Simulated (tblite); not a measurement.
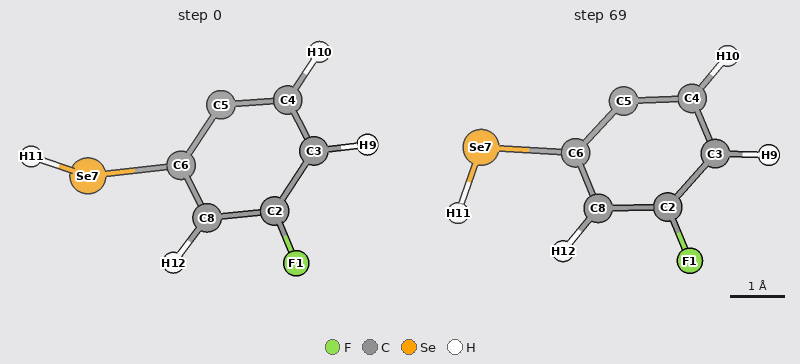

The structure of C₆H₄FSe (multiplicity 2) before (left) and after (right) a relaxation, at one scale.

The picture is a ball-and-stick view, seen at a tilt.

These are results of GFN2-xTB geometry optimisation, gas phase (tblite), not measurements. 

**Describe what moved and what it gained.**

The energy falls by 0.489 eV in 69 geometry steps. The largest move after the best rigid fit is that of H11, 1.21 Å. By element the largest moves are H 1.21 Å, Se 0.58 Å, C 0.28 Å, F 0.14 Å. Some distances before and after: Se7–H11 1.536 → 1.449 Å, C5–C6 1.397 → 1.364 Å, C4–H10 1.110 → 1.078 Å, C3–C4 1.368 → 1.395 Å. Among the angles between lasting bonds that change: C6–Se7–H11 109.9° → 94.4°, C4–C5–C6 117.1° → 125.8°, F1–C2–C3 124.4° → 118.7°. Among other motions, torsion angles change about C6–Se7 by about 80°. The run took 0.31 s on 1 thread of Arm Neoverse V2 (shared host).
